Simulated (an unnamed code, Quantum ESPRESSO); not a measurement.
# The work function of Rh(100), 7 layers, level by level, part 2 of 5

Wanted: work functions and the surface dipole of Rh(100), 7 layers at several levels, with their cost.

Quantum ESPRESSO 7.5; plane-wave DFT, PBE, GBRV ultrasoft pseudopotentials; geometry and cross-check by the unnamed code with PAW datasets.

So far. Step 2 (Geometry from the unnamed code): The relaxation lowers the energy by 3 meV an atom. Held were the atoms numbered 3, 4 and 5; the forces quoted are those on the free ones.

**3. Ground state**

One self-consistent run gives the Fermi level and the density from which pp.x builds the potential.

Level of this step: plane-wave DFT, PBE, GBRV ultrasoft pseudopotentials (Quantum ESPRESSO 7.5).

File scf.in:

```
&control
  prefix = 'scf'
  outdir = './out'
  pseudo_dir = './pseudo'
  calculation = 'scf'
  tprnfor = .true.
/
&system
  ibrav = 0
  nat = 7
  ntyp = 1
  ecutwfc = 40
  ecutrho = 200
  occupations = 'smearing'
  smearing = 'mv'
  degauss = 0.02
/
&electrons
  conv_thr = 1e-07
  mixing_beta = 0.4
  electron_maxstep = 120
  mixing_mode = 'local-TF'
/
ATOMIC_SPECIES
  Rh  102.9055  rh_pbe_v1.4.uspp.F.UPF
CELL_PARAMETERS angstrom
  2.68700576850000 0.00000000000000 0.00000000000000
  0.00000000000000 2.68700576850000 0.00000000000000
  0.00000000000000 0.00000000000000 27.40000000000000
ATOMIC_POSITIONS crystal
  Rh  -0.000000000000 0.000000000000 0.292134317608
  Rh  0.500000000000 0.500000000000 0.359815277096
  Rh  0.000000000000 0.000000000000 0.430656934300
  Rh  0.500000000000 0.500000000000 0.500000000000
  Rh  0.000000000000 0.000000000000 0.569343065700
  Rh  0.500000000000 0.500000000000 0.640184713142
  Rh  -0.000000000000 0.000000000000 0.707865662607
K_POINTS automatic
  10 10 1 0 0 0
```

The run is started by

```console
$ OMP_NUM_THREADS=1 mpirun -n 4 pw.x -nk 4 -in scf.in > scf.out
```

What it wrote:

```text
Program PWSCF v.7.5 starts
[citation notice left out]

     Parallel version (MPI & OpenMP), running on       4 processor cores
     Number of MPI processes:                 4
     Threads/MPI process:                     1

     MPI processes distributed on     1 nodes
[...]
Current dimensions of program PWSCF are:
     Max number of different atomic species (ntypx) = 10
     Max number of k-points (npk) =  40000
     Max angular momentum in pseudopotentials (lmaxx) =  4
     Message from routine setup:
     using ibrav=0 with symmetry is DISCOURAGED, use correct ibrav instead

     K-points division:     npool     =       4
     Subspace diagonalization in iterative solution of the eigenvalue problem:
     a serial algorithm will be used

     G-vector sticks info
     --------------------
     sticks:   dense  smooth     PW     G-vecs:    dense   smooth      PW
     Sum         421     333    101                63901    45685    8307

     Using Slab Decomposition

     bravais-lattice index     =            0
     lattice parameter (alat)  =       5.0777  a.u.
     unit-cell volume          =    1335.0095 (a.u.)^3
     number of atoms/cell      =            7
     number of atomic types    =            1
     number of electrons       =       105.00
     number of Kohn-Sham states=           64
     kinetic-energy cutoff     =      40.0000  Ry
     charge density cutoff     =     200.0000  Ry
     scf convergence threshold =      1.0E-07
     mixing beta               =       0.4000
     number of iterations used =            8  local-TF  mixing
     Exchange-correlation=  SLA  PW   PBX  PBC
                           (   1   4   3   4   0   0   0)

     celldm(1)=   5.077705  celldm(2)=   0.000000  celldm(3)=   0.000000
     celldm(4)=   0.000000  celldm(5)=   0.000000  celldm(6)=   0.000000

     crystal axes: (cart. coord. in units of alat)
               a(1) = (   1.000000   0.000000   0.000000 )
               a(2) = (   0.000000   1.000000   0.000000 )
               a(3) = (   0.000000   0.000000  10.197224 )

     reciprocal axes: (cart. coord. in units 2 pi/alat)
               b(1) = (  1.000000  0.000000  0.000000 )
               b(2) = (  0.000000  1.000000  0.000000 )
               b(3) = (  0.000000  0.000000  0.098066 )

     PseudoPot. # 1 for Rh read from file:
     ./pseudo/rh_pbe_v1.4.uspp.F.UPF
     Pseudo is Ultrasoft + core correction, Zval = 15.0
     Generated by new atomic code, or converted to UPF format
     Using radial grid of  969 points,  7 beta functions with:
                l(1) =   0
                l(2) =   0
                l(3) =   1
                l(4) =   1
                l(5) =   2
                l(6) =   2
                l(7) =   2
     Q(r) pseudized with  8 coefficients,  rinner =    1.200   1.200   1.200
                                                       1.200   1.200

     atomic species   valence    mass     pseudopotential
     Rh               15.00   102.90550     Rh( 1.00)

     16 Sym. Ops., with inversion, found

   Cartesian axes

     site n.     atom                  positions (alat units)
         1        Rh     tau(   1) = (   0.0000000   0.0000000   2.9789591  )
         2        Rh     tau(   2) = (   0.5000000   0.5000000   3.6691170  )
         3        Rh     tau(   3) = (   0.0000000   0.0000000   4.3915053  )
         4        Rh     tau(   4) = (   0.5000000   0.5000000   5.0986121  )
         5        Rh     tau(   5) = (   0.0000000   0.0000000   5.8057188  )
         6        Rh     tau(   6) = (   0.5000000   0.5000000   6.5281070  )
         7        Rh     tau(   7) = (   0.0000000   0.0000000   7.2182648  )

     number of k points=    21  Marzari-Vanderbilt smearing, width (Ry)=  0.0200
                       cart. coord. in units 2pi/alat
        k(    1) = (   0.0000000   0.0000000   0.0000000), wk =   0.0200000
        k(    2) = (   0.0000000   0.1000000   0.0000000), wk =   0.0800000
        k(    3) = (   0.0000000   0.2000000   0.0000000), wk =   0.0800000
        k(    4) = (   0.0000000   0.3000000   0.0000000), wk =   0.0800000
        k(    5) = (   0.0000000   0.4000000   0.0000000), wk =   0.0800000
        k(    6) = (   0.0000000  -0.5000000   0.0000000), wk =   0.0400000
        k(    7) = (   0.1000000   0.1000000   0.0000000), wk =   0.0800000
        k(    8) = (   0.1000000   0.2000000   0.0000000), wk =   0.1600000
        k(    9) = (   0.1000000   0.3000000   0.0000000), wk =   0.1600000
        k(   10) = (   0.1000000   0.4000000   0.0000000), wk =   0.1600000
[...]
k(   21) = (  -0.5000000  -0.5000000   0.0000000), wk =   0.0200000

     Dense  grid:    63901 G-vectors     FFT dimensions: (  24,  24, 240)

     Smooth grid:    45685 G-vectors     FFT dimensions: (  24,  24, 216)

     Initial potential from superposition of free atoms

     starting charge     101.4993, renormalised to     105.0000

     negative rho (up, down):  3.997E-01 0.000E+00
     Starting wfcs are   84 randomized atomic wfcs

     Self-consistent Calculation

     iteration #  1     ecut=    40.00 Ry     beta= 0.40
     Davidson diagonalization with overlap
     ethr =  1.00E-02,  avg # of iterations =  3.4

     negative rho (up, down):  4.074E-01 0.000E+00

     total energy              =   -1198.44648186 Ry
     estimated scf accuracy    <       5.44625647 Ry

     iteration #  2     ecut=    40.00 Ry     beta= 0.40
[...]
negative rho (up, down):  4.180E-01 0.000E+00

[...]
total energy              =   -1198.17059705 Ry
     estimated scf accuracy    <       1.32136979 Ry

     iteration #  3     ecut=    40.00 Ry     beta= 0.40
[...]
negative rho (up, down):  4.251E-01 0.000E+00

[...]
total energy              =   -1198.21160144 Ry
     estimated scf accuracy    <       0.27428130 Ry

     iteration #  4     ecut=    40.00 Ry     beta= 0.40
[...]
negative rho (up, down):  4.278E-01 0.000E+00

[...]
total energy              =   -1198.24816803 Ry
     estimated scf accuracy    <       0.07675983 Ry

     iteration #  5     ecut=    40.00 Ry     beta= 0.40
[...]
iteration #  7     ecut=    40.00 Ry     beta= 0.40
[...]
negative rho (up, down):  4.235E-01 0.000E+00

[...]
total energy              =   -1198.24894599 Ry
     estimated scf accuracy    <       0.00081003 Ry

     iteration #  8     ecut=    40.00 Ry     beta= 0.40
[...]
negative rho (up, down):  4.189E-01 0.000E+00

[...]
total energy              =   -1198.24863029 Ry
     estimated scf accuracy    <       0.00202219 Ry

     iteration #  9     ecut=    40.00 Ry     beta= 0.40
[...]
negative rho (up, down):  4.121E-01 0.000E+00

[...]
total energy              =   -1198.24821305 Ry
     estimated scf accuracy    <       0.00065761 Ry

     iteration # 10     ecut=    40.00 Ry     beta= 0.40
[...]
negative rho (up, down):  4.116E-01 0.000E+00

[...]
total energy              =   -1198.24828463 Ry
     estimated scf accuracy    <       0.00006899 Ry

     iteration # 11     ecut=    40.00 Ry     beta= 0.40
[...]
negative rho (up, down):  4.113E-01 0.000E+00

[...]
total energy              =   -1198.24829537 Ry
     estimated scf accuracy    <       0.00000667 Ry

     iteration # 12     ecut=    40.00 Ry     beta= 0.40
[...]
negative rho (up, down):  4.113E-01 0.000E+00

[...]
total energy              =   -1198.24829802 Ry
     estimated scf accuracy    <       0.00001141 Ry

     iteration # 13     ecut=    40.00 Ry     beta= 0.40
[...]
negative rho (up, down):  4.113E-01 0.000E+00

[...]
total energy              =   -1198.24829833 Ry
     estimated scf accuracy    <       0.00000030 Ry

     iteration # 14     ecut=    40.00 Ry     beta= 0.40
[...]
negative rho (up, down):  4.114E-01 0.000E+00

[...]
total energy              =   -1198.24829832 Ry
     estimated scf accuracy    <       0.00000014 Ry

     iteration # 15     ecut=    40.00 Ry     beta= 0.40
[...]
negative rho (up, down):  4.114E-01 0.000E+00

[...]
End of self-consistent calculation

          k = 0.0000 0.0000 0.0000 (  5665 PWs)   bands (ev):

   -39.2305 -39.1155 -38.9816 -38.8385 -38.8385 -38.8020 -38.7822 -38.7822
   -38.7433 -38.7433 -38.6596 -38.6596 -38.6496 -38.6098 -38.6098 -38.1774
   -38.1771 -38.1684 -38.1684 -38.1684 -38.1684   0.0948   0.8066   1.6329
     1.6993   1.9830   2.0085   2.3149   2.5915   2.6357   2.7240   3.3508
     4.0027   4.4620   4.6589   4.8873   4.8873   5.3003   5.3003   5.8656
     5.8656   5.9402   6.1143   6.5249   6.6714   6.6867   6.6867   6.8648
     6.9064   7.1153   7.3522   7.5834   7.5834   7.7302   8.0963   8.2781
     8.2781   8.3234   8.3760   8.4151   8.6667   8.6667   9.6949  10.5940

          k = 0.0000 0.1000 0.0000 (  5677 PWs)   bands (ev):

   -39.2156 -39.1152 -38.9982 -38.8657 -38.8567 -38.8300 -38.8085 -38.7758
   -38.7394 -38.7360 -38.7176 -38.6586 -38.6455 -38.6313 -38.6116 -38.2046
   -38.2045 -38.1729 -38.1727 -38.1663 -38.1663   0.3523   1.0364   1.8122
     1.8861   2.1691   2.1754   2.4989   2.7213   2.7999   2.9348   3.4920
     4.0818   4.4889   4.7855   4.8665   4.9595   5.1897   5.2905   5.3093
     5.7363   5.7797   6.3658   6.4036   6.4235   6.5348   6.7481   6.8087
     6.9583   6.9675   7.2418   7.3216   7.3914   7.7609   7.7848   7.9406
     7.9710   8.2365   8.2442   8.4945   8.6697   9.2734  10.6071  11.6586

          k = 0.0000 0.2000 0.0000 (  5650 PWs)   bands (ev):

   -39.1800 -39.1306 -39.0504 -38.9651 -38.9233 -38.8960 -38.8061 -38.7925
   -38.7744 -38.7580 -38.7289 -38.6919 -38.6568 -38.6457 -38.6183 -38.2935
   -38.2935 -38.1659 -38.1659 -38.1608 -38.1608   1.0408   1.5702   2.1579
     2.1835   2.4130   2.7727   2.8993   2.9075   3.1556   3.6630   4.2110
     4.4272   4.4690   4.9001   5.0339   5.0511   5.0701   5.1399   5.1596
     5.2863   5.5546   5.7190   5.9495   6.2186   6.4029   6.4074   6.5508
     6.8187   6.8932   6.9803   7.0100   7.0850   7.5783   7.5882   7.7613
     8.0627   8.3765   8.5157   8.5626   8.8525  10.4718  11.9600  13.3458

          k = 0.0000 0.3000 0.0000 (  5686 PWs)   bands (ev):

   -39.1911 -39.1836 -39.0985 -39.0784 -38.9975 -38.9952 -38.8770 -38.8011
   -38.7720 -38.7336 -38.7158 -38.7120 -38.6829 -38.6572 -38.6314 -38.3955
   -38.3951 -38.1606 -38.1605 -38.1541 -38.1540   1.8517   1.9436   2.1659
     2.4556   2.5868   3.0172   3.0273   3.5710   3.8669   4.2724   4.3497
     4.7360   4.9126   5.0589   5.1296   5.1359   5.1370   5.2253   5.2690
     5.4463   5.5078   5.5372   5.5868   5.9210   5.9960   6.1074   6.1394
     6.6228   6.8217   7.3351   7.3539   7.4328   7.6160   7.7507   8.1859
     8.1863   8.2155   8.4348   8.4458   9.7895  11.5543  13.1668  14.4028

          k = 0.0000 0.4000 0.0000 (  5704 PWs)   bands (ev):

   -39.2643 -39.2441 -39.1671 -39.1549 -39.0971 -38.9843 -38.8954 -38.8211
   -38.7359 -38.7278 -38.7264 -38.7092 -38.7042 -38.6620 -38.6513 -38.4689
   -38.4688 -38.1578 -38.1578 -38.1486 -38.1486   1.9271   1.9284   2.3639
     2.3831   2.8410   3.1245   3.4011   4.0809   4.1290   4.3213   4.4672
     4.6959   4.7523   4.9015   4.9173   4.9768   5.0561   5.2897   5.2910
     5.3030   5.4701   5.7470   5.8254   6.0717   6.3196   6.3303   6.7679
     7.2715   7.4106   7.4283   7.6851   7.9936   8.1648   8.1733   8.3078
     8.3808   8.5570   8.8866   8.9747  10.4178  11.9236  12.8150  14.0602

          k = 0.0000-0.5000 0.0000 (  5714 PWs)   bands (ev):

   -39.2953 -39.2707 -39.2049 -39.1734 -39.1500 -38.9581 -38.8983 -38.8285
   -38.7511 -38.7320 -38.7168 -38.6963 -38.6963 -38.6677 -38.6674 -38.4952
   -38.4940 -38.1571 -38.1570 -38.1466 -38.1465   1.8567   1.8706   2.3456
     2.3705   2.9534   3.1079   3.7338   4.1390   4.3300   4.4477   4.4669
     4.5699   4.5772   4.8008   4.8278   4.8337   5.0826   5.1733   5.2317
     5.2758   5.5905   5.6814   5.8074   6.1952   6.3670   6.8494   6.9670
     7.3663   7.5453   7.6255   7.9358   8.1529   8.2085   8.2540   8.3492
     8.9330   9.5955   9.9567  10.4585  10.5723  10.8057  10.8185  13.5613

[...]
the Fermi energy is     7.8005 ev

!    total energy              =   -1198.24829831 Ry
     estimated scf accuracy    <       0.00000003 Ry
     smearing contrib. (-TS)   =       0.00116629 Ry
     internal energy E=F+TS    =   -1198.24946459 Ry

     The total energy is F=E-TS. E is the sum of the following terms:
     one-electron contribution =  -12518.43597540 Ry
     hartree contribution      =    6302.89158194 Ry
     xc contribution           =    -209.49600591 Ry
     ewald contribution        =    5226.79093478 Ry

     convergence has been achieved in  15 iterations

     negative rho (up, down):  4.114E-01 0.000E+00

     Forces acting on atoms (cartesian axes, Ry/au):

     atom    1 type  1   force =     0.00000000    0.00000000    0.00090422
     atom    2 type  1   force =     0.00000000    0.00000000   -0.00090972
     atom    3 type  1   force =     0.00000000    0.00000000   -0.01266253
     atom    4 type  1   force =     0.00000000    0.00000000    0.00000000
     atom    5 type  1   force =     0.00000000    0.00000000    0.01266253
     atom    6 type  1   force =     0.00000000    0.00000000    0.00090972
     atom    7 type  1   force =     0.00000000    0.00000000   -0.00090422

     Total force =     0.017999     Total SCF correction =     0.001184

[...]
=------------------------------------------------------------------------------=
   JOB DONE.
=------------------------------------------------------------------------------=
```

Numbers from this step:

| Property | Result |
| --- | --- |
| free energy | -16302.9986 eV |
| Fermi energy | 7.801 eV |

The run needed 15 iterations to bring the estimated error under 1e-07 Ry; the largest force on any atom, held or free, is 0.33 eV/Å.

**4. Electrostatic potential**

plot_num = 11 writes the bare and Hartree potential. It leaves out exchange and correlation, which fade slowly, so it flattens close to the surface.

File pot.in:

```
&inputpp
  prefix = 'scf'
  outdir = './out'
  filplot = 'pot.dat'
  plot_num = 11
/
```

The run is started by

```console
$ OMP_NUM_THREADS=1 mpirun -n 4 pp.x -in pot.in > pot.out
```

What it wrote:

```text
[banner, memory and clock lines left out]
Program POST-PROC v.7.5 starts

          URL

     ./out/scf.save/

     IMPORTANT: XC functional enforced from input :
     Exchange-correlation= PBE
                           (   1   4   3   4   0   0   0)
     Any further DFT definition will be discarded
     Please, verify this is what you really want

     negative rho (up, down):  4.114E-01 0.000E+00

     Calling punch_plot, plot_num =  11
     Writing data to file  pot.dat
     Message from routine chdens:
     namelist plot not found or invalid, exiting
```

Read from the output:

```
work function of the upper face                                       : 5.081 eV
slope of the potential above                                          : 2.42e-4 eV/Å
upper vacuum line continued to the top atoms, over the Fermi level    : 5.079 eV
work function of the lower face                                       : 5.081 eV
slope of the potential below                                          : -2.03e-4 eV/Å
lower vacuum line continued to the bottom atoms, over the Fermi level : 5.080 eV
```

The potential energy, planar mean oscillates, so the rows of the table below give means over windows of 1.94 Å about each position, cut where the curve ends. Its maxima inside the range that stand out by 2 % of the span (Å: eV): 8.9: -3.71, 10.8: -2.79, 12.8: -3.43, 14.6: -3.43, 16.6: -2.79, 18.5: -3.71. Its minima: 8.0: -15.7, 9.8: -15.9, 11.8: -15.9, 13.7: -16.1, 15.6: -15.9, 17.6: -15.9, 19.4: -15.7.

Electrostatic potential energy of an electron; zero at the Fermi level. The potential energy, planar mean by z; means over each step:

| z (Å) | potential energy, planar mean (eV) |
| --- | --- |
| 0.97 | 5.08 |
| 2.91 | 5.08 |
| 4.85 | 5.05 |
| 6.79 | -0.0302 |
| 8.73 | -10.2 |
| 10.67 | -9.69 |
| 12.61 | -10.1 |
| 14.55 | -10.1 |
| 16.49 | -9.69 |
| 18.43 | -10.3 |
| 20.37 | -2.48 |
| 22.31 | 5.01 |
| 24.25 | 5.08 |
| 26.19 | 5.08 |

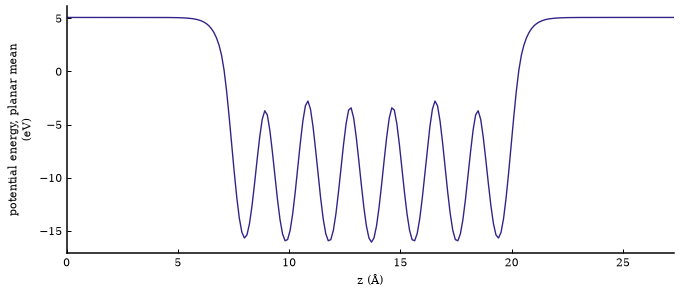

Potential energy, planar mean, plotted against z.

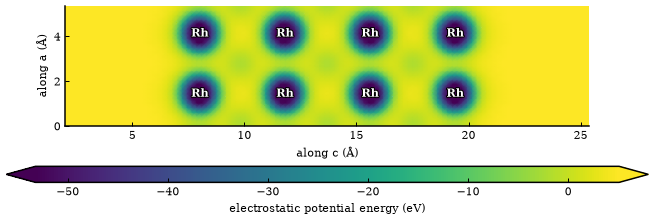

Electrostatic potential energy in the ca plane at fractional y = 0.000, with atoms of Rh within 0.2 Å of it. With pseudopotentials it is smooth inside the atoms' cores, unlike the true potential. The map starts off the cell's origin, so that atoms lie inside it. The far vacuum is left out of the map.

The vacuum is flat to 0.2 meV/Å, so its level is well defined. Inside the slab the curve depends on the local part of the pseudopotentials; only the vacuum level has a meaning of its own.

**5. Macroscopic average**

A running mean over one period damps the atomic wiggles and leaves the mean of this pseudopotential's potential.

File avg.in:

```
1
pot.dat
1.0
577
3
3.5904796368
```

The run is started by

```console
$ OMP_NUM_THREADS=1 average.x < avg.in > avg.out
```

What it wrote:

```text
[banner, memory and clock lines left out]
Program AVERAGE v.7.5 starts

          URL

     Reading header from file  pot.dat
     Reading data from file  pot.dat
     Output written to file avg.dat

[...]
```

This step gave:

- average.x's running mean inside the slab, on the run's own zero: -2.099 eV
- mean potential by an exact Fourier window inside the slab, on the run's own zero: -2.099 eV

The potential energy (planar mean) oscillates, so the rows of the table below give means over windows of 1.9 Å about each position, cut where the curve ends. Its maxima inside the range that stand out by 2 % of the span (Å: eV): 8.9: -3.68, 10.8: -2.78, 12.8: -3.39, 14.7: -3.39, 16.6: -2.78, 18.5: -3.79. Its minima: 8.0: -15.7, 9.9: -16.0, 11.8: -16.0, 13.7: -16.1, 15.6: -16.0, 17.6: -16.0, 19.4: -15.7.

Electrostatic potential energy of an electron; zero at the Fermi level; window 1.9000 Å. Potential energy against z; means over each step:

| z (Å) | planar mean (eV) | running mean (eV) |
| --- | --- | --- |
| 0.95 | 5.08 | 5.08 |
| 2.85 | 5.08 | 5.08 |
| 4.75 | 5.05 | 5.02 |
| 6.65 | 1.33 | 0.169 |
| 8.55 | -10.0 | -9.70 |
| 10.45 | -9.64 | -9.75 |
| 12.35 | -9.99 | -9.96 |
| 14.25 | -10.0 | -10.0 |
| 16.15 | -9.67 | -9.73 |
| 18.05 | -10.2 | -10.0 |
| 19.95 | -6.55 | -5.35 |
| 21.85 | 4.87 | 4.57 |
| 23.75 | 5.08 | 5.08 |
| 25.65 | 5.08 | 5.08 |

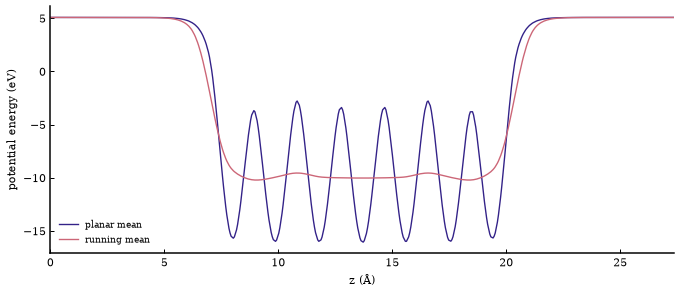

Potential energy, plotted against z.

Where the running mean is not flat inside, average.x's window, rounded to the grid, doesn't match the spacings there.

(Part 2 of 5 ends here.)

[Logs are printed without paths, hosts, clocks, repeated set-up lines and the standing remarks that a program may print on its own settings, such as how far it seeks lower states.]

[Hosts, paths, dates, database ids (printed as entryN), source tags and the programs' standing remarks are cut or masked in the printed files.]

[Maps of the electrostatic potential energy from the unnamed code leave out the sawtooth potential of an applied field or a dipole correction, so their vacuum need not be flat; planar profiles and work functions include it.]
